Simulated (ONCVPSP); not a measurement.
**Pseudopotential generation for Te: ONCV, PBE**

Do these settings give a usable potential? It is generated, then checked for transferability, scattering, ghosts and hardness.

Program: ONCVPSP 4.0.1.1 (patched build). Reference atom: PBE, scalar-relativistic, spherical and spin-unpolarised. All values are calculated.

**1. Settings**

Typed settings, in words:

```json
{
 "element": "tellurium (Te, Z = 52)",
 "type": "optimised norm-conserving Vanderbilt (ONCV)",
 "frozen core": "[Kr]",
 "valence charge": "16",
 "reference configuration": "4d10 5s2 5p4",
 "partial waves": "5s: rc 1.95 bohr, ncon 5, nbas 9, qcut 3.6 1/bohr, 1 projector; 5p: rc 2.15 bohr, ncon 4, nbas 8, qcut 4 1/bohr, 3 projectors, debl 1.7 Ha; 4d: rc 0.95 bohr, ncon 3, nbas 8, qcut 11.8 1/bohr, 2 projectors, debl 1.6 Ha; f scattering state at 0.3 Ha: rc 1.70 bohr, ncon 3, nbas 7, qcut 6.5 1/bohr, 1 projector",
 "local potential": "polynomial inside 0.65 bohr (lpopt 5, dvloc0 0 Ha)",
 "core correction": "not asked for"
}
```

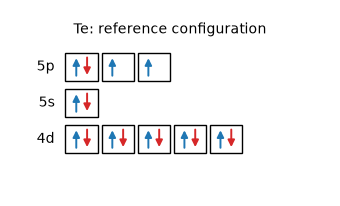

The outer shells as boxes. The arrows follow Hund's rule for the drawing; the calculation itself is spin-unpolarised.

**2. The generation run**

Contents of Te.dat:

```
# ATOM AND REFERENCE CONFIGURATION
# atsym  z   nc   nv     iexc    psfile
  Te 52.00    8    3        4      upf
#
#   n    l    f
    1    0    2.00
    2    0    2.00
    2    1    6.00
    3    0    2.00
    3    1    6.00
    3    2   10.00
    4    0    2.00
    4    1    6.00
    4    2   10.00
    5    0    2.00
    5    1    4.00
#
# PSEUDOPOTENTIAL AND OPTIMIZATION
# lmax
    3
#
#   l,   rc,      ep,       ncon, nbas, qcut
    0    1.95    0.00    5    9    3.60
    1    2.15    0.00    4    8    4.00
    2    0.95    0.00    3    8   11.80
    3    1.70    0.30    3    7    6.50
#
# LOCAL POTENTIAL
# lloc, lpopt,  rc(5),   dvloc0
    4    5    0.65    0.00
#
# VANDERBILT-KLEINMAN-BYLANDER PROJECTORs
# l, nproj, debl
    0    1    0.70
    1    3    1.70
    2    2    1.60
    3    1    3.90
#
# MODEL CORE CHARGE
# icmod, fcfact, rcfact
    0    0.00    0.00
#
# LOG DERIVATIVE ANALYSIS
# epsh1, epsh2, depsh
   -3.00    5.00    0.02
#
# OUTPUT GRID
# rlmax, drl
    6.00    0.01
#
# TEST CONFIGURATIONS
# ncnf
    4
# nvcnf
#   n    l    f
    3
    4    2   10.00
    5    0    2.00
    5    1    3.00
#
    3
    4    2   10.00
    5    0    2.00
    5    1    2.00
#
    3
    4    2   10.00
    5    0    2.00
    5    1    1.00
#
    3
    4    2   10.00
    5    0    2.00
    5    1    0.00
#
```

The run is started by

```console
$ oncvpsp.x < Te.dat > Te.out
```

The output, Te.out (without the consistency checks and plot data):

```text
ONCVPSP  (Optimized Norm-Conservinng Vanderbilt PSeudopotential)
scalar-relativistic version 4.0.1.1, modified

#   n    l    f        energy (Ha)
    1    0    2.00    -1.1623554E+03
    2    0    2.00    -1.7824669E+02
    2    1    6.00    -1.6000618E+02
    3    0    2.00    -3.5471808E+01
    3    1    6.00    -2.9543182E+01
    3    2   10.00    -2.0581524E+01
    4    0    2.00    -6.0411404E+00
    4    1    6.00    -4.2044566E+00
    4    2   10.00    -1.5307180E+00
    5    0    2.00    -5.5523108E-01
    5    1    4.00    -2.1877984E-01

Reference configufation results
  iterations    25
  all-electron total energy (Ha)   -6.79448158D+03

Begin loop to  construct optimized pseudo wave functions
and semi-local pseudopoentials for all angular momenta

Calculating optimized projector #   1

 for l=   0

    Fraction of norm inside rc  0.470807
    Optimizing pswf for qcut=   3.60 a_B^-1,  ecut=   6.49 Ha
    Residual kinetic energy error=  3.36D-03 Ha

    Energy error per electron        Cutoff
         Ha          eV             Ha
         0.01000     0.27211        5.34
         0.00100     0.02721       12.03
         0.00010     0.00272       45.12
         0.00001     0.00027       56.45

   Wellstate for l =  1  n =  7
     eigenvalue =   1.4812
     asymptotic potential =   1.9812
     half-point radius =  4.9335

   Wellstate for l =  1  n =  7
     eigenvalue =   3.1812
     asymptotic potential =   3.6812
     half-point radius =  3.4774

Calculating optimized projector #   1

 for l=   1

    Fraction of norm inside rc  0.343257
    Optimizing pswf for qcut=   3.99 a_B^-1,  ecut=   7.97 Ha
    Residual kinetic energy error=  3.53D-04 Ha

    Energy error per electron        Cutoff
         Ha          eV             Ha
         0.01000     0.27211        2.70
         0.00100     0.02721        6.77
         0.00010     0.00272       14.96
         0.00001     0.00027       40.71

Calculating optimized projector #   2

 for l=   1

    Fraction of norm inside rc  0.119416
    Optimizing pswf for qcut=   3.99 a_B^-1,  ecut=   7.97 Ha
    Residual kinetic energy error=  1.34D-03 Ha

    Energy error per electron        Cutoff
         Ha          eV             Ha
         0.01000     0.27211        5.51
         0.00100     0.02721        8.46
         0.00010     0.00272       21.47
         0.00001     0.00027       52.39

Calculating optimized projector #   3

 for l=   1

    Fraction of norm inside rc  0.150366
    Optimizing pswf for qcut=   3.99 a_B^-1,  ecut=   7.97 Ha
    Residual kinetic energy error=  2.76D-02 Ha

    Energy error per electron        Cutoff
         Ha          eV             Ha
         0.01000     0.27211        9.78
         0.00100     0.02721       43.19
         0.00010     0.00272       71.66
         0.00001     0.00027       80.07

   Wellstate for l =  2  n =  5
     eigenvalue =   0.0693
     asymptotic potential =   0.5693
     half-point radius = 16.8974

Calculating optimized projector #   1

 for l=   2

    Fraction of norm inside rc  0.534818
    Optimizing pswf for qcut=  11.79 a_B^-1,  ecut=  69.45 Ha
    Residual kinetic energy error=  1.05D-05 Ha

    Energy error per electron        Cutoff
         Ha          eV             Ha
         0.01000     0.27211       42.19
         0.00100     0.02721       53.06
         0.00010     0.00272       61.97
         0.00001     0.00027       70.21

Calculating optimized projector #   2

 for l=   2

    Fraction of norm inside rc  0.005767
    Optimizing pswf for qcut=  11.79 a_B^-1,  ecut=  69.45 Ha
    Residual kinetic energy error=  3.91D-07 Ha

    Energy error per electron        Cutoff
         Ha          eV             Ha
         0.01000     0.27211       19.60
         0.00100     0.02721       33.28
         0.00010     0.00272       45.80
         0.00001     0.00027       56.70

   Wellstate for l =  3  n =  4
     eigenvalue =   0.3000
     asymptotic potential =   0.8000
     half-point radius =  9.1885

Calculating optimized projector #   1

 for l=   3

    Fraction of norm inside rc  0.009441
    Optimizing pswf for qcut=   6.50 a_B^-1,  ecut=  21.11 Ha
    Residual kinetic energy error=  7.91D-05 Ha

    Energy error per electron        Cutoff
         Ha          eV             Ha
         0.01000     0.27211        7.27
         0.00100     0.02721       15.30
         0.00010     0.00272       20.55
         0.00001     0.00027       70.36

Construct Vanderbilt / Kleinmman-Bylander projectors

B matrix Hermiticity error, ll=   1
   1   2   -9.5655E-05
   1   3   -2.2314E-04
   2   3   -1.0940E-04

  Orthonormal projector coefficients  2.1129E+01  5.2889E+00  5.8451E-01

B matrix Hermiticity error, ll=   2
   1   2    8.1694E-05

  Orthonormal projector coefficients  1.2661E+01  1.5011E+00

Pseudoatom total energy  -94.315624

Diagnostic tests using Vanderbilt-Kleinman-Bylander pseudopotentials
  1 or more projectors used as specified by nproj input data

   l    rcore       rmatch      e in        delta e   norm test  slope test

   0   1.9527258   2.0120148  -0.5552311  -0.0000033   0.9999993   1.0000156

   1   2.1617573   2.2273930  -0.2187798  -0.0000004   1.0000343   1.0000835
   1   2.1617573   2.2273930   1.4812202   0.0000006   1.0002105   1.0002105
   1   2.1617573   2.2273930   3.1812201   0.0000539   1.0002565   1.0002565

   2   0.9525408   0.9814620  -1.5307180  -0.0000093   1.0002135   1.0002484
   2   0.9525408   0.9814620   0.0692820   0.0000799   1.0004769   1.0004769

   3   1.7017185   1.7533863   0.3000000  -0.0005308   1.0000848   1.0000848

 Testing for bound ghosts
   n   l    E NL Schr. Eq   E Basis Diag.   E Cutoff

       0                      -29.699376     68.48  WARNING - GHOST(-)
       0                       -3.058967     68.48  WARNING - GHOST(-)
   1   0       -0.555234       -0.554235     68.48

       1                       -6.371944     84.21  WARNING - GHOST(-)
   2   1       -0.218780       -0.214488     84.21

   3   2       -1.530727       -1.524473    379.13

 Testing for highly-localized positive-energy ghosts
       l    <radius>/rc     E Basis Diag.   E Cutoff

       3        0.622935        3.347734     73.47  WARNING - GHOST(+)

Test configuration 0

   n   l     f        eae           eps        diff
   1   0  2.0000-1162.35542702
   2   0  2.0000 -178.24669001
   2   1  6.0000 -160.00617970
   3   0  2.0000  -35.47180848
   3   1  6.0000  -29.54318162
   3   2 10.0000  -20.58152409
   4   0  2.0000   -6.04114043
   4   1  6.0000   -4.20445660
   4   2 10.0000   -1.53071796   -1.53072721   -9.25D-06
   5   0  2.0000   -0.55523108   -0.55523436   -3.28D-06
   5   1  4.0000   -0.21877984   -0.21878020   -3.58D-07

    Total energies and differences
      AE_ref= -6.79448158D+03  AE_tst= -6.79448158D+03  dif=  0.00D+00
      PS_ref= -9.43156242D+01  PS_tst= -9.43156242D+01  dif= -2.84D-14
      PSP excitation error=  2.84D-14

Test configuration 1

   n   l     f        eae           eps        diff
   1   0  2.0000-1162.69189848
   2   0  2.0000 -178.58157394
   2   1  6.0000 -160.34125294
   3   0  2.0000  -35.80595409
   3   1  6.0000  -29.87734254
   3   2 10.0000  -20.91568308
   4   0  2.0000   -6.37386034
   4   1  6.0000   -4.53702394
   4   2 10.0000   -1.86233163   -1.86082042    1.51D-03
   5   0  2.0000   -0.86152193   -0.86146655    5.54D-05
   5   1  3.0000   -0.50283714   -0.50284894   -1.18D-05

    Total energies and differences
      AE_ref= -6.79448158D+03  AE_tst= -6.79412405D+03  dif=  3.58D-01
      PS_ref= -9.43156242D+01  PS_tst= -9.39579920D+01  dif=  3.58D-01
      PSP excitation error= -1.01D-04

Test configuration 2

   n   l     f        eae           eps        diff
   1   0  2.0000-1163.08063762
   2   0  2.0000 -178.96723614
   2   1  6.0000 -160.72726474
   3   0  2.0000  -36.19016583
   3   1  6.0000  -30.26158127
   3   2 10.0000  -21.29992836
   4   0  2.0000   -6.75512185
   4   1  6.0000   -4.91791573
   4   2 10.0000   -2.24124864   -2.23718588    4.06D-03
   5   0  2.0000   -1.20225398   -1.20201365    2.40D-04
   5   1  2.0000   -0.81967105   -0.81961175    5.93D-05

    Total energies and differences
      AE_ref= -6.79448158D+03  AE_tst= -6.79346532D+03  dif=  1.02D+00
      PS_ref= -9.43156242D+01  PS_tst= -9.32990976D+01  dif=  1.02D+00
      PSP excitation error= -2.63D-04

Test configuration 3

   n   l     f        eae           eps        diff
   1   0  2.0000-1163.51337061
   2   0  2.0000 -179.39520717
   2   1  6.0000 -161.15576470
   3   0  2.0000  -36.61586663
   3   1  6.0000  -30.68732196
   3   2 10.0000  -21.72568818
   4   0  2.0000   -7.17609758
   4   1  6.0000   -5.33824560
   4   2 10.0000   -2.65840698   -2.65066893    7.74D-03
   5   0  2.0000   -1.56894548   -1.56817051    7.75D-04
   5   1  1.0000   -1.16154976   -1.16111213    4.38D-04

    Total energies and differences
      AE_ref= -6.79448158D+03  AE_tst= -6.79247682D+03  dif=  2.00D+00
      PS_ref= -9.43156242D+01  PS_tst= -9.23105487D+01  dif=  2.01D+00
      PSP excitation error= -3.17D-04

Test configuration 4

   n   l     f        eae           eps        diff
   1   0  2.0000-1163.98523178
   2   0  2.0000 -179.86045214
   2   1  6.0000 -161.62173375
   3   0  2.0000  -37.07794824
   3   1  6.0000  -31.14945733
   3   2 10.0000  -22.18785613
   4   0  2.0000   -7.63149325
   4   1  6.0000   -5.79264661
   4   2 10.0000   -3.10824576   -3.09554512    1.27D-02
   5   0  2.0000   -1.95649499   -1.95430907    2.19D-03

    Total energies and differences
      AE_ref= -6.79448158D+03  AE_tst= -6.79113606D+03  dif=  3.35D+00
      PS_ref= -9.43156242D+01  PS_tst= -9.09703743D+01  dif=  3.35D+00
      PSP excitation error=  2.69D-04
```

Run time: 5.2 s. Hardware: 1 thread of Neoverse-V1, shared host.

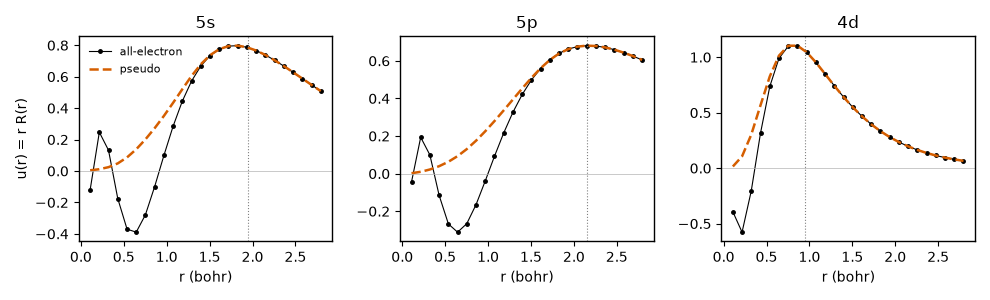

Bound waves of the atom and their pseudo partners (5s, 5p, 4d), with the matching radii dotted. The curves join 26 sampled radii, too few to resolve the innermost nodes.

**3. Transferability, from the output's test configurations**

Energies count from the reference configuration 4d10 5s2 5p4; the error is all-electron less pseudo.

```tsv
valence configuration	charge	ΔE all-electron (eV)	error AE − PS (meV)
4d10 5s2 5p3	+1	9.729	-2.7
4d10 5s2 5p2	+2	27.654	-7.2
4d10 5s2 5p1	+3	54.552	-8.6
4d10 5s2 5p0	+4	91.036	+7.3
```

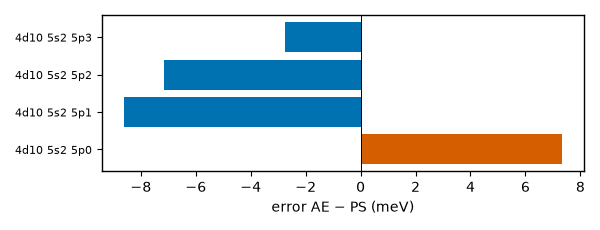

Error of the potential in each test configuration.

**4. Scattering by logarithmic derivatives**

Taken from the files of the generation run. The phase is arctan(r·R′/R) of the radial function R, unwrapped, with energies in Ha. A pole is an energy at which the radial function vanishes at the test radius. The pseudo phase is shifted by a multiple of π to meet the all-electron one at the reference energy. Levels narrower than the energy grid can be missing from the poles. The last column is the largest difference on the grid between −0.5 and +0.5 Ha.

```tsv
channel	radius (bohr)	reference (Ha)	poles AE	poles PS	window around the reference with phases within 0.05 rad (Ha)	largest difference near zero (rad)
s	1.98	-0.56	1.32	1.28	-2.9 to 3.0	0.001
p	2.19	-0.22	1.46	1.46	the whole range	0.000
d	0.96	-1.53	4.00	4.00	the whole range	0.000
f	1.72	0.30	1.95	2.28, 3.45	below 1.5	0.003
```

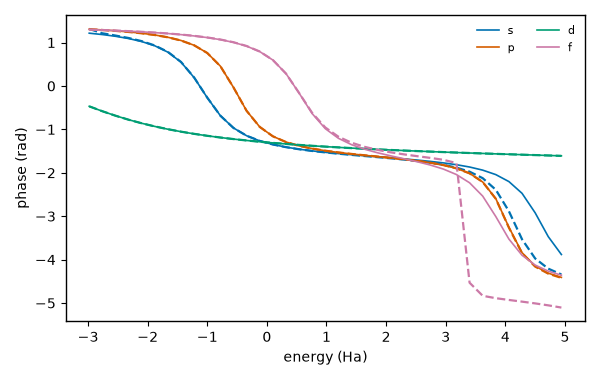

All-electron (solid) and pseudo (dashed) phases against energy.

**5. Plane-wave cutoff and ghosts**

Read off the output, the cutoffs (Ha) at which the residual kinetic energy of the hardest occupied pseudo-wave falls to 1 and 0.1 mHa per electron: 53 Ha and 62 Ha.

The program's own ghost test: GHOST(-) flagged for s at -808.2 eV, s at -83.2 eV, p at -173.4 eV; GHOST(+) flagged for f at 91.1 eV.

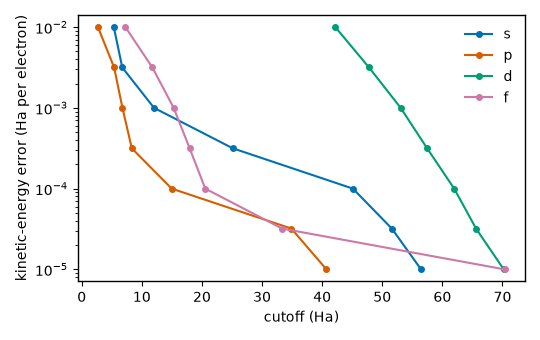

Convergence profile of the first projector's wave in each channel.

**6. What came out**

| quantity | value |
| --- | --- |
| cutoffs for 1 and 0.1 mHa per electron, occupied waves | 53 Ha and 62 Ha |
| bound ghosts | s at -808.16 eV, s at -83.24 eV, p at -173.39 eV |
| GHOST(+) flags | f at 91 eV |
| largest test error (AE − PS) | -8.6 meV, for 4d10 5s2 5p1 |
| largest phase difference near zero energy, channels read | 0.003 rad |

**Reading.** It has a bound ghost (s, p), a state that the atom doesn't have, and that rules the file out. By total energies transferability is good: the largest error is 8.6 meV on 54.6 eV, for 4d10 5s2 5p1. Atomic tests can pass in spite of a ghost, since they solve only for the levels asked. The potential is hard: the looser tolerance needs 53 Ha. At the looser tolerance the 4d wave is the slowest; 5s needs 12 Ha. Near zero energy the phases of the channels with partial waves agree within 0.003 rad. The program also flags highly localised states, GHOST(+) (f). These are tests on the free atom; a crystal test is still owed.
